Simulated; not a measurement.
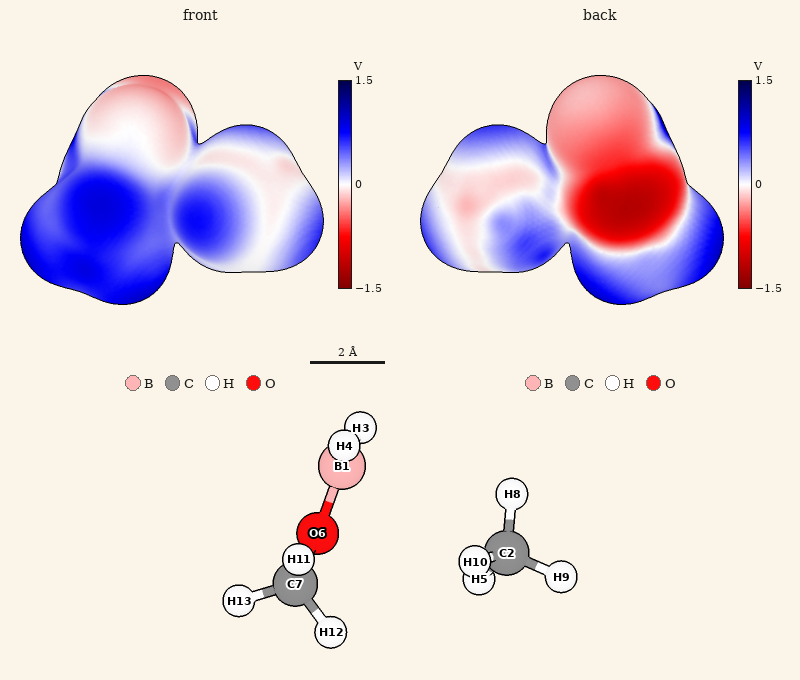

*CH$_{5}$BO···CH$_{4}$. The electrostatic potential painted on the density surface at 0.002 e/bohr³, seen from the front and from behind; the colour scale runs from red (negative) to blue (positive). The bare structure is drawn below in the same view.*

The product side of a reaction path; geometry: PBE0-D4/def2-TZVP.

Theory: RKS PBE0-D4/def2-TZVPP.

Input file:

```
crystal:
  periodic: [false, false, false]
  atoms:
    - {symbol: B, position_ang: [-0.095878, -1.641500, 0.337176]}
    - {symbol: C, position_ang: [-0.925150, 1.640311, 1.046250]}
    - {symbol: H, position_ang: [-1.090886, -2.194662, 0.705773]}
    - {symbol: H, position_ang: [0.850947, -1.453867, 1.055836]}
    - {symbol: H, position_ang: [-1.370081, 1.321561, 0.104050]}
    - {symbol: O, position_ang: [-0.066424, -1.232987, -0.937733]}
    - {symbol: C, position_ang: [1.045008, -0.553371, -1.484525]}
    - {symbol: H, position_ang: [-1.194058, 0.933450, 1.831242]}
    - {symbol: H, position_ang: [-1.296680, 2.630295, 1.309231]}
    - {symbol: H, position_ang: [0.159678, 1.675688, 0.946486]}
    - {symbol: H, position_ang: [1.851107, -0.457136, -0.751578]}
    - {symbol: H, position_ang: [0.727581, 0.439839, -1.808666]}
    - {symbol: H, position_ang: [1.404835, -1.107720, -2.353344]}
basis:
  gaussian: {orbitals: def2-TZVPP}
hamiltonian: {xc: pbe0, dispersion: d4}
output: {orbitals: {seedname: orbitals}}
```

Launched as:

```sh
dft run in.yaml --threads 4 --pin off --events-out ev --progress --plain --max-ram 9574MiB
```

**Which sites attract a positive test charge, and which a negative one?**

A positive charge is drawn to the negative regions and a negative charge to the positive ones. The most negative region (about −1.2 V) lies over O6, the most positive (about +1.0 V) over B1, H12 and H13. O6 is a likely acceptor of a hydrogen bond.

The PBE0-D4/def2-TZVPP run behind this (13 atoms in its input) needed 1.3 s of wall time on 4 threads of Intel Xeon 6975P-C. The host was shared, and the program was a development build.
